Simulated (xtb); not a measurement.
## Geometry relaxation of C₃ClGeN₃O₃ (part 4 of 4)

The same run, continued: C₃ClGeN₃O₃ (GeCl(NCO)3); GFN2-xTB (xtb 6.7.1). 

Geometry of the input (Å):
```
Ge -0.0438  0.0433  0.4986
Cl -0.0345  0.0472  2.6531
N  1.5779  0.0244  -0.2543
C  2.8376  -0.1127  -0.3832
O  3.9318  -0.1359  -0.5738
N  -0.8257  1.4396  -0.1714
C  -1.4057  2.4547  -0.3985
O  -1.9762  3.4755  -0.5569
N  -0.8131  -1.4706  -0.1969
C  -1.4499  -2.4748  -0.3479
O  -1.9201  -3.4213  -0.5736
```

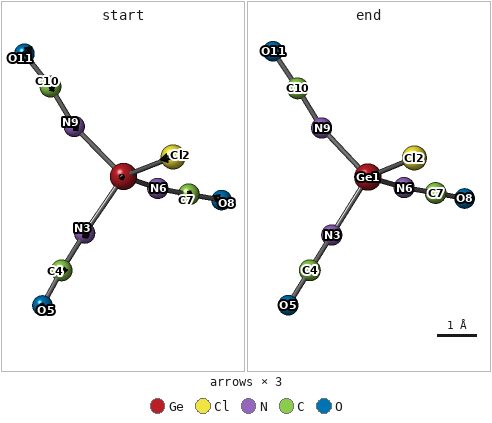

**Figure 1.** Before (left) and after (right) the relaxation, at one scale (ball-and-stick view, seen at a tilt). The black arrows give the displacements, magnified 3 times. The atom that moves furthest after the best rigid fit is Cl2 (0.12 Å). Largest moves by element: Cl 0.12 Å, O 0.10 Å, N 0.07 Å, C 0.06 Å, Ge 0.06 Å. Among the contacts that change: Ge1–Cl2 2.154 → 2.070 Å, N3–C4 1.274 → 1.193 Å, C10–O11 1.081 → 1.150 Å, Ge1–N9 1.835 → 1.782 Å. Among the angles that change: N9–C10–O11 172.4° → 176.8°, N3–Ge1–N9 102.2° → 106.2°, N3–C4–O5 173.6° → 176.9°. After 13 geometry steps the energy has fallen by 81.1 kJ/mol. (Atoms are counted from 1 in the order of the input.)

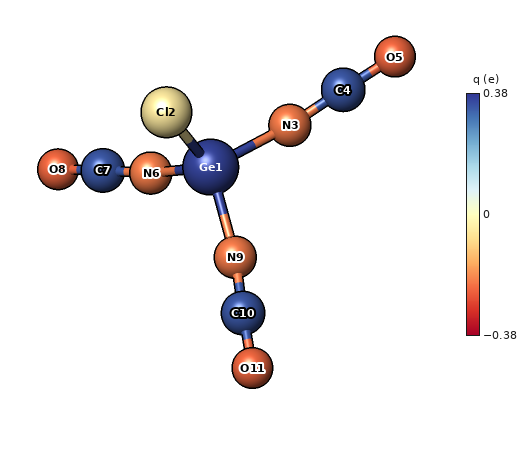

**Figure 2.** Mulliken charges, as the colour of each atom (ball-and-stick view, seen at a tilt; atoms are numbered from 1 in the order of the input). By element: Ge +0.36, Cl −0.05, N −0.21, C +0.34 and O −0.23 e.

The xtb run behind this (11 atoms in its input) took 0.23 s (wall time) on one thread of Intel Xeon Platinum 8488C (Sapphire Rapids). Command: `xtb struc.xyz --opt lax --gfn 2 | tee xtb.out`. The host was shared with other jobs, which can slow a run.
